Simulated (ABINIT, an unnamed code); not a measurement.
# ZnCdTeSe (zincblende [001] superlattice) (Pmm2): changed settings of a GW run in ABINIT

Aim: change inputs of a GW run on ZnCdTeSe (zincblende [001] superlattice) (Pmm2) and see what moves.

Main program and level: ABINIT 10.8.3; LDA and many-body steps on it, plane waves.

The structure was built from a prototype and need not be the compound's stable phase.

### Step 1. Set-up

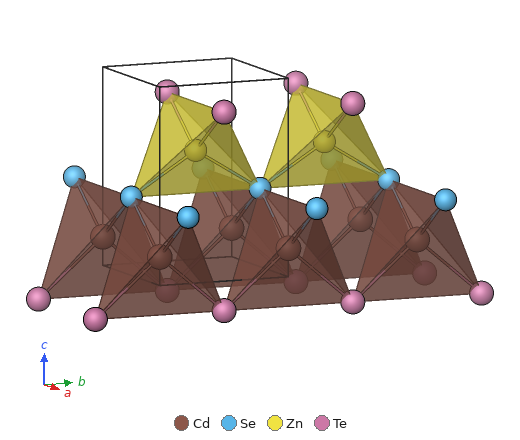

The cell as given, slightly off an axis (cadmium brown, selenium blue, zinc yellow, tellurium pink). 1×2×1 cells are drawn. Some periodic images of atoms are drawn too.

The structure was relaxed with LDA. The structure type comes from a generator and need not be one that this composition takes. The runs that relaxed it are not among those shown. Spin-orbit coupling is left out unless a step names it.

### Step 2. Screening, 4×4×2 mesh, 135 bands, screening to 176.9 eV

This step: ABINIT 10.8.3; RPA screening on LDA, plane waves, norm-conserving pseudopotentials.

The RPA dielectric matrix is built and inverted for each q.

run.abi

```
acell 3*1.0 Angstrom
rprim 
  4.255382961394 0.000000000000 0.000000000000
  0.000000000000 4.206841292762 0.000000000000
  0.000000000000 0.000000000000 6.017789076836
ntypat 4
znucl 48 34 30 52
natom 4
typat 1 2 3 4
xred 
  0.000000000000 0.000000000000 0.143895198436
  0.500000000000 0.000000000000 0.394773256950
  0.500000000000 0.500000000000 0.608127872550
  0.000000000000 0.500000000000 0.851553511565
pp_dirpath "pseudos"
pseudos "Cd.upf, Se.upf, Zn.upf, Te.upf"
ecut 48
ngkpt 4 4 2
nshiftk 1
shiftk 0 0 0
kptopt 1
chksymbreak 0
istwfk *1
occopt 1
irdwfk 1
optdriver 3
nband 135
ecuteps 6.5
inclvkb 2
awtr 1
symchi 1
indata_prefix "in"
outdata_prefix "out"
tmpdata_prefix "tmp"
```

Started as:

```console
> OMP_NUM_THREADS=1 mpirun -n 4 abinit run.abi > log
```

Log:

```text
.Version 10.8.3 of ABINIT. v10.8.2 released Aug 2026.

 Symmetries : space group Pm m 2 (# 25); Bravais oP (primitive ortho.)
[... echo of the input left out ...]
== DATASET  1 ==================================================================
-   mpi_nproc: 4, omp_nthreads: 1 (-1 if OMP is not activated)

--- !DatasetInfo
iteration_state: {dtset: 1, }
dimensions: {natom: 4, nkpt: 18, mband: 135, nsppol: 1, nspinor: 1, nspden: 1, mpw: 11595, }
cutoff_energies: {ecut:  48.0, pawecutdg:  -1.0, }
electrons: {nelect:   8.80000000E+01, charge:   0.00000000E+00, occopt:   1.00000000E+00, tsmear:   1.00000000E-02, }

 SCREENING: Calculation of the susceptibility and dielectric matrices

 Based on a program developped by R.W. Godby, V. Olevano, G. Onida, and L. Reining.
 Incorporated in ABINIT by V. Olevano, G.-M. Rignanese, and M. Torrent.
.Using double precision arithmetic ; gwpc =  8

[... cell and pseudopotentials left out ...]
--------------------------------------------------------------------------------

 ==== K-mesh for the wavefunctions ====
 Number of points in the irreducible wedge :    18
[... list of points left out ...]
 Together with  4 symmetry operations and time-reversal symmetry
 yields    32 points in the full Brillouin Zone.

 ==== Q-mesh for the screening function ====
 Number of points in the irreducible wedge :    18
[... list of points left out ...]
 Together with  4 symmetry operations and time-reversal symmetry
 yields    32 points in the full Brillouin Zone.

 setmesh: FFT mesh size selected  =    36x   36x   50
          total number of points  =        64800

 vcoul_init : cutoff-mode = AUXILIARY_FUNCTION
 q-points for optical limit:   1
     1)      0.000010    0.000020    0.000030

- screening: taking advantage of time-reversal symmetry
- Maximum band index for partially occupied states nbvw = 44
- Remaining bands to be divided among processors   nbcw = 91
- Number of bands treated by each node ~22

 Number of electrons calculated from density =   88.0000; Expected =   88.0000
 average of density, n =  0.121047
 r_s =    1.2541
 omega_plasma =   33.5608 [eV]

 calculating chi0 at frequencies [eV] :
  1    0.000000E+00    0.000000E+00
  2    0.000000E+00    3.356084E+01

--------------------------------------------------------------------------------
  q-point number  1        q = ( 0.000000, 0.000000, 0.000000) [r.l.u.]
--------------------------------------------------------------------------------
[... chi0 elements left out ...]
 For q-point:  0.000010 0.000020 0.000030
  dielectric constant =  46.8289
  dielectric constant without local fields =  48.7251

  Average fulfillment of the sum rule on Im[epsilon] for q-point    1 :     32.23  [%]
[... wings left out ...]
  q-point number  2        q = ( 0.250000, 0.000000, 0.000000) [r.l.u.]
--------------------------------------------------------------------------------
[... chi0 elements left out ...]
  Average fulfillment of the sum rule on Im[epsilon] for q-point    2 :     38.36  [%]

 [... 16 further q-points ...]
```

The job ended after 15 min (4 MPI ranks of Arm Neoverse V1, shared host; peak memory 6.1 GiB; 59 min of CPU time).

This step gave:

- ε∞ with local fields, on this mesh, along the program's q direction: 46.83
- the same without local fields: 48.73
- plasma frequency: 33.56 eV
- plane waves in the screening matrix: 585

Local fields lower ε∞ by 4 %. On a Γ-centred mesh this coarse the value itself is usually too large, while a short band sum pulls it down.

### Step 3. Base

The self-energy is evaluated for the states that the input lists, and the levels follow from it, in one-shot runs by the linearised quasiparticle equation.

This step: G0W0 on LDA, plane waves, norm-conserving pseudopotentials.

Edit run.abi of step 2 so:

```diff
@@ -25,8 +25,15 @@
 irdwfk 1
-optdriver 3
+optdriver 4
 nband 135
+gwcalctyp 0
+ecutsigx 48
+symsigma 1
+nkptgw 1
+kptgw 
+  0.0000000000 0.0000000000 0.0000000000
+bdgw 
+  43 46
 ecuteps 6.5
-inclvkb 2
-awtr 1
-symchi 1
+irdscr 1
+ppmodel 1
 indata_prefix "in"
```

Log:

```text
.Version 10.8.3 of ABINIT. v10.8.2 released Aug 2026.

 Symmetries : space group Pm m 2 (# 25); Bravais oP (primitive ortho.)
[... echo of the input left out ...]
== DATASET  1 ==================================================================
-   mpi_nproc: 4, omp_nthreads: 1 (-1 if OMP is not activated)

--- !DatasetInfo
iteration_state: {dtset: 1, }
dimensions: {natom: 4, nkpt: 18, mband: 135, nsppol: 1, nspinor: 1, nspden: 1, mpw: 11595, }
cutoff_energies: {ecut:  48.0, pawecutdg:  -1.0, }
electrons: {nelect:   8.80000000E+01, charge:   0.00000000E+00, occopt:   1.00000000E+00, tsmear:   1.00000000E-02, }

 SIGMA: Calculation of the GW corrections

 Based on a program developped by R.W. Godby, V. Olevano, G. Onida, and L. Reining.
 Incorporated in ABINIT by V. Olevano, G.-M. Rignanese, and M. Torrent.
.Using double precision arithmetic ; gwpc =  8

[... cell and pseudopotentials left out ...]
--------------------------------------------------------------------------------

 ==== K-mesh for the wavefunctions ====
 Number of points in the irreducible wedge :    18
[... list of points left out ...]
 Together with  4 symmetry operations and time-reversal symmetry
 yields    32 points in the full Brillouin Zone.

 ==== Q-mesh for screening function ====
 Number of points in the irreducible wedge :    18
[... list of points left out ...]
 Together with  4 symmetry operations and time-reversal symmetry
 yields    32 points in the full Brillouin Zone.

 vcoul_init : cutoff-mode = AUXILIARY_FUNCTION
 q-points for optical limit:   1
     1)      0.000010    0.000020    0.000030
 setmesh: FFT mesh size selected  =    54x   50x   72
          total number of points  =       194400

 Number of electrons calculated from density =   88.0000; Expected =   88.0000
 average of density, n =  0.121047
 r_s =    1.2541
 omega_plasma =   33.5608 [eV]

 === KS Band Gaps ===
  >>>> For spin  1
   Minimum direct gap =   0.4671 [eV], located at k-point      :   0.0000  0.0000  0.0000
   Fundamental gap    =   0.4671 [eV], Top of valence bands at :   0.0000  0.0000  0.0000
                                       Bottom of conduction at :   0.0000  0.0000  0.0000
 SIGMA fundamental parameters:
 PLASMON POLE MODEL  1
 number of plane-waves for SigmaX                11551
 number of plane-waves for SigmaC and W            585
 number of plane-waves for wavefunctions         11551
 number of bands                                   135
 number of independent spin polarizations            1
 number of spinorial components                      1
 number of k-points in IBZ                          18
 number of q-points in IBZ                          18
 number of symmetry operations                       4
 number of k-points in BZ                           32
 number of q-points in BZ                           32
 number of frequencies for dSigma/dE                 9
 frequency step for dSigma/dE [eV]                0.25
 number of omega for Sigma on real axis              0
 max omega for Sigma on real axis  [eV]           0.00
 zcut for avoiding poles [eV]                     0.10

 EPSILON^-1 parameters (SCR file):
 dimension of the eps^-1 matrix on file            585
 dimension of the eps^-1 matrix used               585
 number of plane-waves for wavefunctions         11551
 number of bands                                   135
 number of q-points in IBZ                          18
 number of frequencies                               2
 number of real frequencies                          1
 number of imag frequencies                          1

 matrix elements of self-energy operator (all in [eV])

 Perturbative Calculation

--- !SelfEnergy_ee
iteration_state: {dtset: 1, }
kpoint     : [   0.000,    0.000,    0.000, ]
spin       : 1
KS_gap     :    0.467
QP_gap     :    1.289
Delta_QP_KS:    0.822
data: !SigmaeeData |
     Band     E0 <VxcDFT>   SigX SigC(E0)      Z dSigC/dE  Sig(E)    E-E0       E
       43   5.043 -16.021 -17.909   1.986   0.799  -0.252 -15.943   0.078   5.121
       44   5.219 -15.538 -17.355   1.890   0.799  -0.251 -15.480   0.058   5.276
       45   5.686 -13.075  -8.859  -3.132   0.812  -0.232 -12.195   0.880   6.566
       46   7.668 -11.132  -6.979  -3.444   0.814  -0.228 -10.555   0.577   8.245

== END DATASET(S) ==============================================================
================================================================================

 -outvars: echo values of variables after computation  --------
           etotal      0.0000000000E+00
            nband         135
             nkpt          18
          spgroup          25
 [... the other variables as echoed above ...]

 Calculation completed.
```

Wall time 48 s (4 MPI ranks); peak memory 4.5 GiB.

This step gave:

- G0W0 gap on the points computed: 1.29 eV
- starting gap on the mesh: 0.4669 eV
- k of the valence top: 0, 0, 0
- k of the conduction bottom: 0, 0, 0
- Z at the valence top: 0.799
- Z at the conduction bottom: 0.812
- least direct G0W0 gap on the computed points: 1.29 eV

The gap on the mesh goes from 0.47 eV to 1.29 eV, a correction of +0.82 eV.

### Step 4. Smaller part of the screening matrix

Edit run.abi of step 3 so:

```diff
@@ -35,3 +35,3 @@
   43 46
-ecuteps 6.5
+ecuteps 3.2
 irdscr 1
```

Log:

```text
.Version 10.8.3 of ABINIT. v10.8.2 released Aug 2026.

 Symmetries : space group Pm m 2 (# 25); Bravais oP (primitive ortho.)
[... echo of the input left out ...]
== DATASET  1 ==================================================================
-   mpi_nproc: 4, omp_nthreads: 1 (-1 if OMP is not activated)

--- !DatasetInfo
iteration_state: {dtset: 1, }
dimensions: {natom: 4, nkpt: 18, mband: 135, nsppol: 1, nspinor: 1, nspden: 1, mpw: 11595, }
cutoff_energies: {ecut:  48.0, pawecutdg:  -1.0, }
electrons: {nelect:   8.80000000E+01, charge:   0.00000000E+00, occopt:   1.00000000E+00, tsmear:   1.00000000E-02, }

 SIGMA: Calculation of the GW corrections

 Based on a program developped by R.W. Godby, V. Olevano, G. Onida, and L. Reining.
 Incorporated in ABINIT by V. Olevano, G.-M. Rignanese, and M. Torrent.
.Using double precision arithmetic ; gwpc =  8

[... cell and pseudopotentials left out ...]
--------------------------------------------------------------------------------

 ==== K-mesh for the wavefunctions ====
 Number of points in the irreducible wedge :    18
[... list of points left out ...]
 Together with  4 symmetry operations and time-reversal symmetry
 yields    32 points in the full Brillouin Zone.

 ==== Q-mesh for screening function ====
 Number of points in the irreducible wedge :    18
[... list of points left out ...]
 Together with  4 symmetry operations and time-reversal symmetry
 yields    32 points in the full Brillouin Zone.

 vcoul_init : cutoff-mode = AUXILIARY_FUNCTION
 q-points for optical limit:   1
     1)      0.000010    0.000020    0.000030
 setmesh: FFT mesh size selected  =    54x   50x   72
          total number of points  =       194400

 Number of electrons calculated from density =   88.0000; Expected =   88.0000
[...]
number of k-points in IBZ                          18
 number of q-points in IBZ                          18
 number of symmetry operations                       4
 number of k-points in BZ                           32
 number of q-points in BZ                           32
 number of frequencies for dSigma/dE                 9
 frequency step for dSigma/dE [eV]                0.25
 number of omega for Sigma on real axis              0
 max omega for Sigma on real axis  [eV]           0.00
 zcut for avoiding poles [eV]                     0.10

 EPSILON^-1 parameters (SCR file):
 dimension of the eps^-1 matrix on file            585
 dimension of the eps^-1 matrix used               205
 number of plane-waves for wavefunctions         11551
 number of bands                                   135
 number of q-points in IBZ                          18
 number of frequencies                               2
 number of real frequencies                          1
 number of imag frequencies                          1

 matrix elements of self-energy operator (all in [eV])

 Perturbative Calculation

--- !SelfEnergy_ee
iteration_state: {dtset: 1, }
kpoint     : [   0.000,    0.000,    0.000, ]
spin       : 1
KS_gap     :    0.467
QP_gap     :    1.290
Delta_QP_KS:    0.823
data: !SigmaeeData |
     Band     E0 <VxcDFT>   SigX SigC(E0)      Z dSigC/dE  Sig(E)    E-E0       E
       43   5.043 -16.021 -17.909   1.977   0.800  -0.250 -15.950   0.071   5.114
       44   5.219 -15.538 -17.355   1.884   0.801  -0.249 -15.484   0.053   5.272
       45   5.686 -13.075  -8.859  -3.137   0.812  -0.231 -12.199   0.876   6.562
       46   7.668 -11.132  -6.979  -3.463   0.815  -0.227 -10.570   0.562   8.230

== END DATASET(S) ==============================================================
================================================================================

 -outvars: echo values of variables after computation  --------
           etotal      0.0000000000E+00
            nband         135
             nkpt          18
          spgroup          25
 [... the other variables as echoed above ...]

 Calculation completed.
```

Run time: 15 s. Hardware: 4 MPI ranks; peak memory 3.2 GiB; 60 s of CPU time.

This step gave:

```
G0W0 gap on the points computed              : 1.29 eV
starting gap on the mesh                     : 0.4669 eV
k of the valence top                         : 0, 0, 0
k of the conduction bottom                   : 0, 0, 0
Z at the valence top                         : 0.801
Z at the conduction bottom                   : 0.812
least direct G0W0 gap on the computed points : 1.29 eV
```

### Step 5. The runs together

Times are wall times on 4 MPI ranks of Arm Neoverse V1, shared host, good to a factor of about two. A run's time includes the screening step that it read.

```
                                 run   mesh  bands  screening cutoff (eV)  DFT gap (eV)  gap on the mesh (eV)  direct (eV)  ε∞ used    time
                                base  4×4×2    135                  176.9         0.467                 1.290        1.290    46.83  16 min
smaller part of the screening matrix  4×4×2    135                   87.1         0.467                 1.290        1.290    46.83  15 min
```

### Step 6. Outcome

```
base                                 : 1.290 eV
smaller part of the screening matrix : 1.290 eV
known limits                         : not at the basis limit; mesh may overstate the screening; no spin-orbit coupling; coarse k mesh
```

**Reading.** Smaller part of the screening matrix: no change against base (keys changed: ecuteps). Bands and cutoff are finite, so the gap is not at the basis limit. The miss can reach some tenths of an eV and take either sign; the mesh is an error of its own. In the G0W0 runs levels were corrected at 1 k point alone, so a gap called «on the mesh» is the least over those, and an edge elsewhere would be missed. The 4×4×2 mesh is coarse for this cell, which bears on the long-range parts of exchange and screening. For the LDA start: The RPA ε∞ on this mesh reaches over 25; with a narrow direct gap a coarse mesh can overstate it, and the correction is then too small. The many-body steps are scalar-relativistic: spin-orbit coupling is not in them.

[Paths, hosts, dates, memory and timing lines, banners, echoed tables and standing remarks are left out of the program output.]

[Logs are printed without paths, hosts, clocks, repeated set-up lines and the standing remarks that a program may print on its own settings, such as how far it seeks lower states.]

[Runs of the session that timed out or met a known fault of the program may be left out.]

[Hosts, paths, dates, database ids (printed as entryN), source tags and the programs' standing remarks are cut or masked in the printed files.]

[G0W0 gaps are taken among the corrected bands and points alone; a level outside them can change the order at an edge.]

[Where the unnamed code stands beside ABINIT at settings called matched, ABINIT's density can come from a denser mesh and the files from another edition; pairs whose starting gaps differed by over 0.03 eV were left out, so agreement reads better than it is.]
